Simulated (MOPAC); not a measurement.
Frequency calculation, with input and output: CH3BClFOSi (part 1 of 2)

- system: CH3BClFOSi, SMILES OC1(Cl)[SiH2]B1F
- method: PM7, closed shell, dispersion built in, COSMO solvent methanol (MOPAC 23.2.5)

The geometry was optimised with PM7.

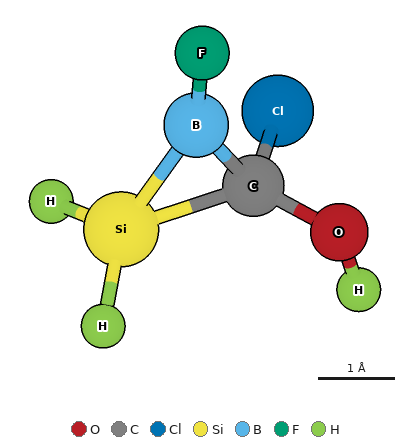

*The structure as given in the input (ball-and-stick view, seen at a tilt).*

**Results in brief**

- outcome: converged
- heat of formation: −117.38 kcal/mol
- basis functions: 37
- zero-point energy: 0.040950 hartree
- wavenumbers, lowest and highest: 68 and 2683 cm⁻¹
- hardware: 1 thread of Arm Neoverse N1, 98 GiB of memory available, shared host
- wall time: 2.1 s
- peak memory: 0.12 GiB

**Notes**

MOPAC's energies along a path are heats of formation.

**Input (calc.mop)**
```
PRECISE FORCE THERMO(300,900,200) EPS=32.6 PM7 THREADS=1 AUX(PRECISION=6)
CH3BClFOSi charge 0

O 1.685816 1 -0.314451 1 0.526987 1
C 0.556396 1 0.225317 1 0.013152 1
Cl 0.971949 1 1.779587 1 -0.809604 1
Si -0.947834 1 -0.616912 1 -0.686432 1
B -0.678593 1 0.357567 1 1.027177 1
F -1.095376 1 0.877156 1 2.125799 1
H 2.296037 1 -0.714604 1 -0.166787 1
H -0.975718 1 -2.063715 1 -0.683245 1
H -1.634034 1 0.010475 1 -1.793932 1
```

Command:
```bash
mopac calc.mop
```

**Output**
```
MOPAC v23.2.5
PM7 CALCULATION RESULTS

 *  PM7        - The PM7 Hamiltonian to be used
 *  EPS=32.6   - USE COSMO IMPLICIT SOLVATION MODEL
 *  PRECISE    - TIGHTER CRITERIA TO BE USED
 *  FORCE      - FORCE CALCULATION SPECIFIED
 *  THREADS=1  - MULTI-THREADING NOT USED
 *  AUX        - OUTPUT AUXILIARY INFORMATION
 *  THERMO     - THERMODYNAMIC QUANTITIES TO BE CALCULATED
PRECISE FORCE THERMO(300,900,200) EPS=32.6 PM7 THREADS=1 AUX(PRECISION=6)
 CH3BClFOSi charge 0

   ATOM   CHEMICAL          X               Y               Z
  NUMBER   SYMBOL      (ANGSTROMS)     (ANGSTROMS)     (ANGSTROMS)

     1       O          1.68581600  *  -0.31445100  *   0.52698700  *
     2       C          0.55639600  *   0.22531700  *   0.01315200  *
     3      Cl          0.97194900  *   1.77958700  *  -0.80960400  *
     4      Si         -0.94783400  *  -0.61691200  *  -0.68643200  *
     5       B         -0.67859300  *   0.35756700  *   1.02717700  *
     6       F         -1.09537600  *   0.87715600  *   2.12579900  *
     7       H          2.29603700  *  -0.71460400  *  -0.16678700  *
     8       H         -0.97571800  *  -2.06371500  *  -0.68324500  *
     9       H         -1.63403400  *   0.01047500  *  -1.79393200  *

          CARTESIAN COORDINATES

    NO.       ATOM           X           Y           Z

     1         O          1.6858     -0.3145      0.5270
     2         C          0.5564      0.2253      0.0132
     3        Cl          0.9719      1.7796     -0.8096
     4        Si         -0.9478     -0.6169     -0.6864
     5         B         -0.6786      0.3576      1.0272
     6         F         -1.0954      0.8772      2.1258
     7         H          2.2960     -0.7146     -0.1668
     8         H         -0.9757     -2.0637     -0.6832
     9         H         -1.6340      0.0105     -1.7939

           Empirical Formula: C H3 O Cl Si B F  =     9 atoms

      MOLECULAR POINT GROUP   :   C1

      RHF CALCULATION, NO. OF DOUBLY OCCUPIED LEVELS = 17

          HEAT OF FORMATION =    -117.378274 KCALS/MOLE

          CARTESIAN COORDINATE DERIVATIVES

   NUMBER  ATOM         X            Y            Z

     1       O      0.378504     0.129012    -0.041758
     2       C     -0.045649    -0.002834     0.229715
     3      Cl     -0.003408     0.034631     0.015925
     4      Si      0.126966     0.083213    -0.100777
     5       B     -0.197627    -0.087429     0.310209
     6       F     -0.184179     0.038176    -0.240365
     7       H     -0.109214    -0.158832    -0.094589
     8       H     -0.004253    -0.048203    -0.053437
     9       H      0.038857     0.012267    -0.024924

 DIPOLE           X         Y         Z       TOTAL
 POINT-CHG.     0.425    -2.658     3.623     4.514
 HYBRID        -0.809     0.361    -0.714     1.138
 SUM           -0.385    -2.297     2.910     3.727

          GRADIENT NORM =   0.73542

          TIME FOR SCF CALCULATION =    0.02

          TIME FOR DERIVATIVES     =    0.01

          MOLECULAR WEIGHT =  124.38

          ROTATIONAL CONSTANTS IN CM(-1)

          A =    0.08524777   B =    0.06090261   C =    0.05168340

           PRINCIPAL MOMENTS OF INERTIA IN UNITS OF 10**(-40)*GRAM-CM**2

          A =      328.3693   B =      459.6314   C =      541.6198

          ORIENTATION OF MOLECULE IN FORCE CALCULATION

    NO.       ATOM         X         Y         Z

     1          O      -1.8126    0.0550    0.2546
     2          C      -0.4595    0.0550    0.2546
     3         Cl       0.1261    1.7645    0.2546
     4         Si       0.7257   -1.1457    1.0388
     5          B       0.2390   -0.8523   -0.8679
     6          F       0.3770   -1.0572   -2.1287
     7          H      -2.2181    0.3123    1.1395
     8          H       0.1707   -2.2793    1.7466
     9          H       1.9693   -0.6351    1.5715

    FIRST DERIVATIVES WILL BE USED IN THE CALCULATION OF SECOND DERIVATIVES

          ESTIMATED TIME TO COMPLETE CALCULATION =        2.95 SECONDS

    FOR POINT-GROUP C1   THERE ARE   1 UNIQUE SYMMETRY FUNCTIONS.

 STEP:   1 TIME =     0.06 SECS, INTEGRAL =      0.06 TIME LEFT: 172799.91
 STEP:   2 TIME =     0.06 SECS, INTEGRAL =      0.12 TIME LEFT: 172799.85
 STEP:   3 TIME =     0.07 SECS, INTEGRAL =      0.19 TIME LEFT: 172799.78
 STEP:   4 TIME =     0.07 SECS, INTEGRAL =      0.26 TIME LEFT: 172799.71
 STEP:   5 TIME =     0.07 SECS, INTEGRAL =      0.32 TIME LEFT: 172799.65
 STEP:   6 TIME =     0.07 SECS, INTEGRAL =      0.39 TIME LEFT: 172799.58
 STEP:   7 TIME =     0.06 SECS, INTEGRAL =      0.45 TIME LEFT: 172799.52
 STEP:   8 TIME =     0.07 SECS, INTEGRAL =      0.52 TIME LEFT: 172799.45
 STEP:   9 TIME =     0.07 SECS, INTEGRAL =      0.59 TIME LEFT: 172799.38
 STEP:  10 TIME =     0.06 SECS, INTEGRAL =      0.65 TIME LEFT: 172799.32
 STEP:  11 TIME =     0.07 SECS, INTEGRAL =      0.72 TIME LEFT: 172799.25
 STEP:  12 TIME =     0.06 SECS, INTEGRAL =      0.78 TIME LEFT: 172799.19
 STEP:  13 TIME =     0.07 SECS, INTEGRAL =      0.85 TIME LEFT: 172799.12
 STEP:  14 TIME =     0.07 SECS, INTEGRAL =      0.92 TIME LEFT: 172799.05
 STEP:  15 TIME =     0.06 SECS, INTEGRAL =      0.98 TIME LEFT: 172799.00
 STEP:  16 TIME =     0.07 SECS, INTEGRAL =      1.04 TIME LEFT: 172798.93
 STEP:  17 TIME =     0.07 SECS, INTEGRAL =      1.11 TIME LEFT: 172798.86
 STEP:  18 TIME =     0.06 SECS, INTEGRAL =      1.17 TIME LEFT: 172798.80
 STEP:  19 TIME =     0.07 SECS, INTEGRAL =      1.24 TIME LEFT: 172798.73
 STEP:  20 TIME =     0.08 SECS, INTEGRAL =      1.32 TIME LEFT: 172798.66
 STEP:  21 TIME =     0.06 SECS, INTEGRAL =      1.38 TIME LEFT: 172798.59
 STEP:  22 TIME =     0.06 SECS, INTEGRAL =      1.44 TIME LEFT: 172798.53
 STEP:  23 TIME =     0.06 SECS, INTEGRAL =      1.50 TIME LEFT: 172798.47
 STEP:  24 TIME =     0.06 SECS, INTEGRAL =      1.57 TIME LEFT: 172798.41
 STEP:  25 TIME =     0.06 SECS, INTEGRAL =      1.63 TIME LEFT: 172798.34
 STEP:  26 TIME =     0.06 SECS, INTEGRAL =      1.69 TIME LEFT: 172798.29
 STEP:  27 TIME =     0.06 SECS, INTEGRAL =      1.75 TIME LEFT: 172798.22

(To convert to Hartree/Bohr^2, multiply by (10^(-21) x N x a0^2)/(4.184 x 627.51) =  0.0642)

           FORCE MATRIX IN MILLIDYNES/ANGSTROM

                  O  1       C  2      Cl  3      Si  4       B  5       F  6
 ------------------------------------------------------------------------------
     O    1   8.317519
     C    2   5.188767   9.432698
    Cl    3   1.142643   1.574286   2.729562
    Si    4   0.586897   1.949838   0.440877   7.465787
     B    5   0.502026   2.671036   0.322189   2.046214  10.360226
     F    6   0.039038   0.224377   0.030747   0.244516   6.363583   6.612357
     H    7   3.577599   1.139342   0.088081   0.079429   0.072643   0.020935
     H    8   0.052963   0.166430   0.048340   2.955345   0.136269   0.023256
     H    9   0.035018   0.153577   0.044420   2.968586   0.137452   0.024181

                  H  7       H  8       H  9
 ------------------------------------------
     H    7   4.165051
     H    8   0.013605   3.119349
     H    9   0.008505   0.159467   3.128956

          HEAT OF FORMATION =    -117.378274 KCALS/MOLE

          ZERO POINT ENERGY      25.696 KCAL/MOL

           NORMAL COORDINATE ANALYSIS (Total motion = 1 Angstrom)

   Root No.       1         2         3         4         5         6         7         8

                 1 A       2 A       3 A       4 A       5 A       6 A       7 A       8 A

                  67.6     176.7     191.8     251.2     302.9     372.4     396.8     442.6

           1   -0.0437    0.0648   -0.0584   -0.0254   -0.0115   -0.0473   -0.0039    0.0052
           2    0.0024   -0.0053    0.0707    0.0103    0.2044   -0.0789   -0.0288   -0.0084
           3    0.1434    0.0697    0.0804    0.0506   -0.0746   -0.0429    0.0050   -0.0071
           4   -0.0460    0.0726   -0.0593   -0.0278   -0.0122   -0.0508   -0.0004    0.0007
           5   -0.0384    0.0502    0.0022   -0.0097   -0.0332    0.0294    0.0121   -0.0048
           6    0.0466    0.0016   -0.0338    0.0103    0.0509    0.0572    0.0057   -0.0080
           7    0.0177   -0.0487    0.0014    0.0034   -0.0655    0.0402   -0.0082    0.0022
           8   -0.0551    0.0785   -0.0116   -0.0127   -0.0145    0.0402   -0.0084    0.0156
           9   -0.1210   -0.0167    0.0452   -0.0170   -0.0181   -0.0139    0.0035    0.0050
          10   -0.0251   -0.0338    0.0054   -0.0090    0.0829    0.0131    0.0069    0.0275
          11   -0.0288   -0.0820    0.0401   -0.0010   -0.0764   -0.0260   -0.0082    0.0210
          12    0.0228   -0.0186   -0.0665   -0.0097   -0.0151   -0.0476   -0.0105   -0.0035
          13   -0.0725    0.0025   -0.0930    0.0953    0.0137   -0.0638    0.0068   -0.0688
          14   -0.0371   -0.0054   -0.0254    0.1182   -0.0166    0.0613    0.0111   -0.0849
          15    0.0317   -0.0070   -0.0402   -0.0140    0.0591    0.0474    0.0078    0.0092
          16    0.1110    0.0410    0.1216   -0.0006   -0.0021    0.0138    0.0006    0.0031
          17    0.1889   -0.0384   -0.0939   -0.0353    0.0096   -0.0091    0.0004    0.0085
          18    0.0132    0.0019   -0.0080    0.0017    0.0608    0.0848    0.0110    0.0016
          19    0.0309    0.1035    0.0312    0.0124   -0.0480   -0.1476    0.0017   -0.0035
          20    0.0528    0.0284    0.0492   -0.0193   -0.0133   -0.1314    0.7336    0.0290
          21    0.1641    0.0768    0.1293    0.0779   -0.0302   -0.0740   -0.2165   -0.0220
          22   -0.0264   -0.1860    0.0829   -0.0302    0.1995    0.0880    0.0785   -0.1742
          23   -0.0078    0.0016    0.0492   -0.1595   -0.1833   -0.0869   -0.0531   -0.0967
          24    0.0561   -0.0046    0.0073   -0.2752   -0.0936   -0.0867   -0.0293   -0.3325
          25    0.0003    0.0435    0.0272   -0.1281    0.0620    0.0605   -0.0028   -0.0770
          26   -0.0475   -0.2396    0.0892    0.0033   -0.0173   -0.0535    0.0322   -0.1238
          27   -0.0188   -0.0499   -0.1637    0.2579   -0.0205   -0.1304   -0.0228    0.3554

   Root No.       9        10        11        12        13        14        15        16

                 9 A      10 A      11 A      12 A      13 A      14 A      15 A      16 A

                 500.7     546.1     564.7     608.8     674.5     778.2     805.8    1160.5

           1   -0.0242    0.0532    0.0568   -0.0003    0.0060   -0.0258   -0.0660   -0.1217
           2   -0.0054    0.0065   -0.0032    0.0118    0.0016   -0.0033   -0.0070   -0.0122
           3    0.0111   -0.0258    0.0036    0.0028   -0.0052    0.0020    0.0053   -0.0516
           4   -0.0356    0.0464    0.0561   -0.0178   -0.0010    0.0029    0.0038    0.1308
           5   -0.0599   -0.0032    0.0465   -0.0768   -0.0085    0.0647    0.1601   -0.0289
           6   -0.0036    0.1458    0.0084    0.1722    0.0582    0.0022    0.0433    0.0511
           7    0.0177   -0.0106   -0.0085    0.0041   -0.0001   -0.0003    0.0012    0.0019
           8    0.0621   -0.0181   -0.0220    0.0193    0.0011   -0.0062   -0.0149    0.0055
           9    0.0002   -0.0091   -0.0009   -0.0006   -0.0020   -0.0001   -0.0008   -0.0004
          10   -0.0031   -0.0081   -0.0435   -0.0428    0.0155   -0.0037    0.0249   -0.0039
          11   -0.0333    0.0141    0.0140    0.0510   -0.0183    0.0033   -0.0243    0.0058
          12    0.0301    0.0494   -0.0384   -0.0544   -0.0316   -0.0104    0.0224   -0.0036
          13    0.0071   -0.1308   -0.0089    0.1270   -0.0157    0.0134    0.0413   -0.0117
          14   -0.0486    0.0913   -0.0341   -0.1111    0.0157   -0.0183   -0.0538    0.0051
          15   -0.0195   -0.0732    0.0260    0.0222   -0.0043    0.0058    0.0185   -0.0173
          16    0.0022    0.0273   -0.0025   -0.0013    0.0041    0.0015    0.0054   -0.0004
          17   -0.0024   -0.0306    0.0095   -0.0028   -0.0050   -0.0022   -0.0079    0.0014
          18   -0.0461   -0.0732    0.0387   -0.0274   -0.0058   -0.0172   -0.0587    0.0118
          19   -0.0079   -0.1033    0.0418   -0.1265   -0.0522   -0.0256   -0.1093    0.5679
          20    0.0115   -0.0141   -0.0732    0.0240    0.0127   -0.0215   -0.0463    0.0769
          21    0.0173   -0.0973    0.0132   -0.0548   -0.0350    0.0029   -0.0192    0.2866
          22    0.3027    0.1404    0.2182   -0.0498   -0.1674    0.3344   -0.1631   -0.0120
          23   -0.1830   -0.1524   -0.1460    0.0331    0.2524   -0.0219   -0.0286    0.0051
          24    0.0243   -0.0998   -0.0963   -0.0733    0.2629    0.2258   -0.1398   -0.0066
          25   -0.1383    0.0520   -0.1757    0.1009   -0.2031    0.0103   -0.0067   -0.0088
          26    0.2805   -0.0580    0.2878   -0.1844    0.2075   -0.3096    0.2080    0.0188
          27    0.0561   -0.0201    0.0184   -0.1540    0.2672    0.2730   -0.1282    0.0054

   Root No.      17        18        19        20        21

                17 A      18 A      19 A      20 A      21 A

                1329.5    1469.3    2322.9    2329.0    2682.9

           1    0.0770   -0.0444   -0.0003    0.0004    0.0193
           2   -0.0145    0.0077    0.0000   -0.0000   -0.0129
           3   -0.0427    0.0217   -0.0004    0.0001   -0.0448
           4   -0.1435    0.1281    0.0001   -0.0008    0.0133
           5    0.0340   -0.0802   -0.0005   -0.0004   -0.0001
           6    0.0291   -0.0641    0.0013   -0.0004   -0.0057
           7   -0.0013    0.0007    0.0000   -0.0000   -0.0003
           8   -0.0045    0.0039    0.0001    0.0001   -0.0005
           9   -0.0000    0.0001   -0.0000   -0.0000   -0.0000
          10    0.0013   -0.0109    0.0006   -0.0238    0.0001
          11   -0.0020    0.0093   -0.0140   -0.0165   -0.0001
          12   -0.0033   -0.0209    0.0150   -0.0031    0.0000
          13   -0.0114   -0.0456    0.0002   -0.0008   -0.0001
          14    0.0162    0.0744   -0.0006   -0.0004    0.0001
          15    0.1136    0.3050    0.0008   -0.0001    0.0000
          16    0.0058    0.0113    0.0000   -0.0000   -0.0001
          17   -0.0093   -0.0179   -0.0000    0.0000    0.0001
          18   -0.0546   -0.1118   -0.0005    0.0001    0.0003
          19    0.5068   -0.2591   -0.0006    0.0006   -0.4551
          20    0.0579   -0.0298    0.0008   -0.0007    0.2275
          21    0.2399   -0.1354    0.0036   -0.0003    0.7735
          22   -0.0003   -0.0021    0.2541    0.1097   -0.0002
          23   -0.0030    0.0050    0.5150    0.2414   -0.0047
          24    0.0003   -0.0157   -0.3190   -0.1585    0.0003
          25    0.0055   -0.0069   -0.2714    0.5663    0.0018
          26   -0.0107    0.0017   -0.1179    0.2272    0.0028
          27   -0.0070   -0.0135   -0.1089    0.2477    0.0006

           MASS-WEIGHTED COORDINATE ANALYSIS (NORMAL COORDINATES)

   Root No.       1         2         3         4         5         6         7         8

                 1 A       2 A       3 A       4 A       5 A       6 A       7 A       8 A

                  67.6     176.7     191.8     251.2     302.9     372.4     396.8     442.6

           1   -0.1189    0.2647   -0.2156   -0.1363   -0.0371   -0.2120   -0.0196    0.0298
           2    0.0064   -0.0217    0.2610    0.0556    0.6576   -0.3538   -0.1448   -0.0485
           3    0.3905    0.2849    0.2966    0.2717   -0.2400   -0.1922    0.0253   -0.0410
           4   -0.1086    0.2570   -0.1897   -0.1294   -0.0340   -0.1971   -0.0018    0.0033
           5   -0.0906    0.1778    0.0069   -0.0453   -0.0924    0.1142    0.0527   -0.0242
           6    0.1098    0.0057   -0.1082    0.0481    0.1417    0.2219    0.0250   -0.0401
           7    0.0716   -0.2964    0.0076    0.0273   -0.3135    0.2682   -0.0611    0.0193
           8   -0.2233    0.4777   -0.0639   -0.1019   -0.0693    0.2680   -0.0632    0.1343
           9   -0.4904   -0.1019    0.2485   -0.1359   -0.0867   -0.0930    0.0258    0.0428
          10   -0.0906   -0.1828    0.0262   -0.0641    0.3534    0.0777    0.0458    0.2102
          11   -0.1040   -0.4440    0.1959   -0.0071   -0.3258   -0.1543   -0.0547    0.1602
          12    0.0822   -0.1009   -0.3253   -0.0693   -0.0643   -0.2825   -0.0699   -0.0267
          13   -0.1623    0.0083   -0.2820    0.4210    0.0361   -0.2351    0.0282   -0.3263
          14   -0.0830   -0.0182   -0.0772    0.5221   -0.0439    0.2258    0.0457   -0.4029
          15    0.0710   -0.0236   -0.1219   -0.0616    0.1562    0.1747    0.0321    0.0437
          16    0.3294    0.1828    0.4891   -0.0036   -0.0073    0.0675    0.0034    0.0192
          17    0.5606   -0.1709   -0.3776   -0.2064    0.0336   -0.0445    0.0024    0.0533
          18    0.0390    0.0084   -0.0323    0.0099    0.2132    0.4141    0.0605    0.0102
          19    0.0212    0.1062    0.0289    0.0168   -0.0388   -0.1660    0.0021   -0.0051
          20    0.0361    0.0291    0.0456   -0.0261   -0.0107   -0.1478    0.9252    0.0420
          21    0.1122    0.0788    0.1198    0.1051   -0.0244   -0.0833   -0.2730   -0.0319
          22   -0.0181   -0.1908    0.0768   -0.0407    0.1611    0.0989    0.0990   -0.2524
          23   -0.0053    0.0017    0.0456   -0.2151   -0.1480   -0.0977   -0.0669   -0.1401
          24    0.0384   -0.0047    0.0068   -0.3711   -0.0756   -0.0976   -0.0370   -0.4818
          25    0.0002    0.0447    0.0252   -0.1728    0.0500    0.0680   -0.0035   -0.1115
          26   -0.0324   -0.2458    0.0826    0.0045   -0.0139   -0.0602    0.0406   -0.1793
          27   -0.0128   -0.0512   -0.1517    0.3478   -0.0166   -0.1466   -0.0288    0.5149

   Root No.       9        10        11        12        13        14        15        16

                 9 A      10 A      11 A      12 A      13 A      14 A      15 A      16 A

                 500.7     546.1     564.7     608.8     674.5     778.2     805.8    1160.5
```
